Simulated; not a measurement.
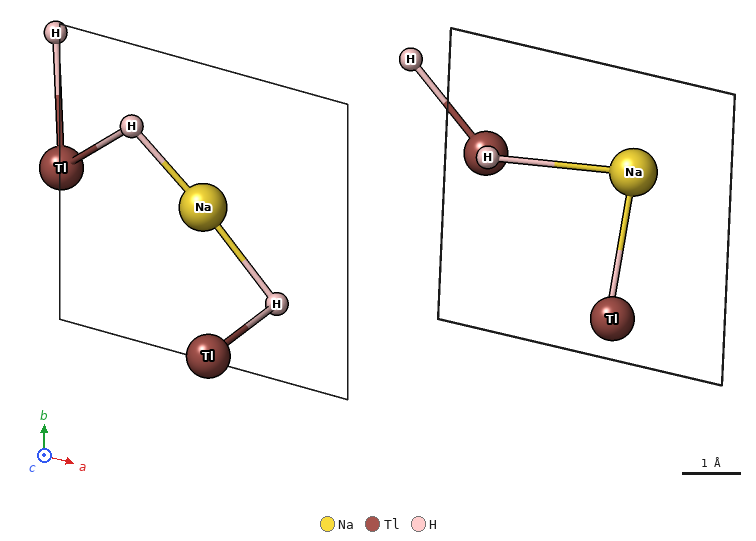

Two geometries of a crystal of NaTl$_{2}$H$_{3}$ (built on the CeAl2Cu3-65 type type), drawn at one scale. One is the start of a relaxation, the other its converged end. A ball-and-stick model of the cell of the calculation, seen along the c axis.

All numbers below come from DFT, PBEsol, plane waves, PAW. (plane-wave cutoff 420 eV; k-point mesh 4 × 4 × 4; occupations fermi dirac; smearing width 0.05 eV; no spin polarisation; cell and atoms relaxed; force threshold 0.01 eV/Å; at most 120 steps)

### Which one is relaxed?

The right one is the relaxed one. Case: shaken. The energy falls by 210 meV per atom in 11 accepted moves (12 points after the start). The largest force component goes from 0.75 to 0.0042 eV/Å. Pressure: 1.41 GPa at the start and 0.00 GPa at the end. The SCF was repeated once at an unchanged geometry on a basis and grid sized afresh for the cell, which shifted the energy by less than 0.05 meV per atom at most. The atom that moves furthest relative to the cell is the Na atom (0.97 Å along [1 1 0]). Largest moves by element: Na 0.97 Å, H 0.90 Å, Tl 0.75 Å. The drawn cell changes as follows: a 5.185 → 5.058 Å (−2.4 %), b 5.123 → 5.049 Å (−1.4 %), c 4.054 → 4.104 Å (+1.2 %), α 90.3° → 90.0°, β 90.3° → 90.0°, γ 105.6° → 100.7°; the volume changes by −0.7 %. Some distances before and after: H–Na 3.757 → 2.561 Å, H–Na 3.617 → 2.451 Å, H–Na 3.676 → 2.565 Å, H–Na 3.520 → 2.452 Å. New near contacts form, among them: H–Tl (2.52 → 2.08 Å), H–Tl (2.55 → 2.05 Å), H–Tl (2.57 → 2.05 Å). Within 0.06 Å the space group is P1 at the start and Amm2 at the end; at a tighter tolerance it can be lower. The run took 66 s on 2 threads of Arm Neoverse V1, with other jobs on the host, peak memory 0.39 GiB.

Limits of the set-up: the k-point mesh may be coarse for a cell with partly filled bands.
